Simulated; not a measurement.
C2H8BGa

```
atom    x (Å)    y (Å)    z (Å)
   B  -0.8584   1.2461   0.2987
   C  -0.5163   0.3744  -0.9226
   C   0.0348  -1.0148  -0.5881
  Ga   1.1357  -0.7602   1.0482
   H  -1.5935   2.1882   0.2952
   H  -0.2798   1.0209   1.3503
   H  -1.2677   0.3880  -1.7198
   H   0.3076   1.0076  -1.3238
   H  -0.7866  -1.7021  -0.3720
   H   0.6007  -1.4452  -1.4184
   H   2.3875   0.1949   0.9473
   H   0.8358  -1.4977   2.4049
```

Geometry: PBE0-D4/def2-TZVP.

Computed with an electronic-structure code, RKS PBE0-D4/def2-TZVPP.

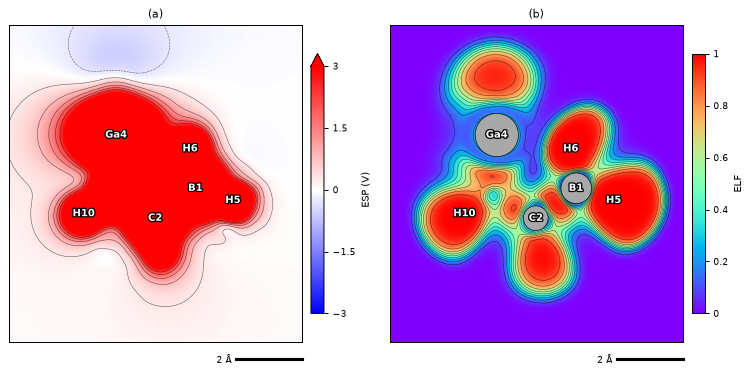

Figure 1. (a) electrostatic potential; (b) electron localisation function on the plane of atoms C2, B1 and H5. Grey discs cover the atomic cores in the ELF map.

Q: Describe what can be read from this map.

A:
- The plane passes through B, C, Ga and H nuclei.
- C–B (1.54 Å): the ELF peaks at about 0.95 between the atoms, as expected for a shared electron pair.
- B–H (1.19 Å): the ELF climbs to about 1 towards the hydrogen, as it does in any bond to H (an ordinary covalent bond to hydrogen).
- In this plane, outside the dense part of the molecule, the potential is most negative (−0.6 V) near H12, which lies off the plane.

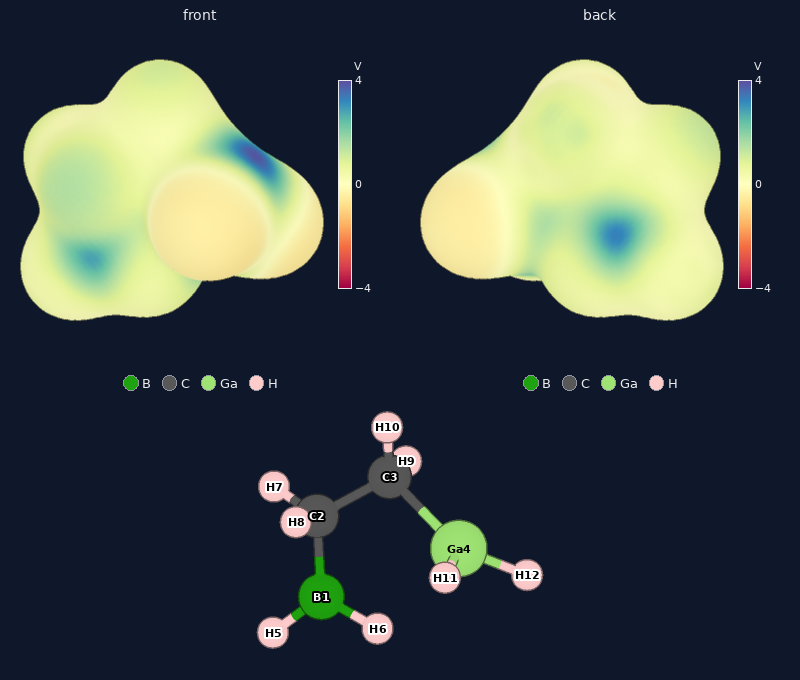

Figure 2. The molecular electrostatic potential painted on the density surface at 0.004 e/bohr³, seen from the front and from behind; the colour scale runs from red (negative) to blue (positive). The bare structure is drawn below in the same view.

Q: Describe the electrostatic potential map.

A: The most negative region (about −0.6 V) lies over H11 and H12, the most positive (about +3.5 V) over Ga4.

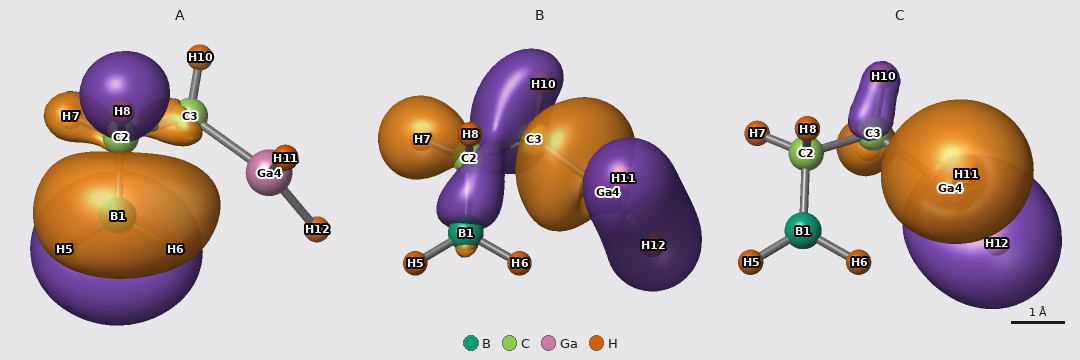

Figure 3. Three frontier orbitals at ±0.08 Å⁻³ᐟ² (orange and purple are the two phases), in no order.

Q: Order the three orbitals by energy and name them.

A: C is the HOMO−1 (−8.10 eV). It lies mainly on Ga4 (about 35 %), H11 (about 30 %) and H12 (about 25 %). B is the HOMO (−7.41 eV). It lies mainly on C3 (about 35 %), Ga4 (about 25 %), C2 (about 10 %), H12 (about 5 %) and H11 (about 5 %). A is the LUMO (−1.67 eV). By Hirshfeld shares it lies mainly on B1 (about 60 %), C2 (about 10 %), H5 (about 10 %) and H6 (about 5 %).

Q: What is the HOMO–LUMO gap?

A: 5.74 eV between the orbital energies.

Timing: the PBE0-D4/def2-TZVPP single point behind this (12 atoms in its input) took 3.1 s (wall time) on 4 threads of Intel Xeon at 2.8 GHz. Launch command: `dft run in.yaml --threads 4 --pin off --events-out ev --progress --plain --max-ram 10444MiB`. The host was shared with other jobs. The program was a development build.
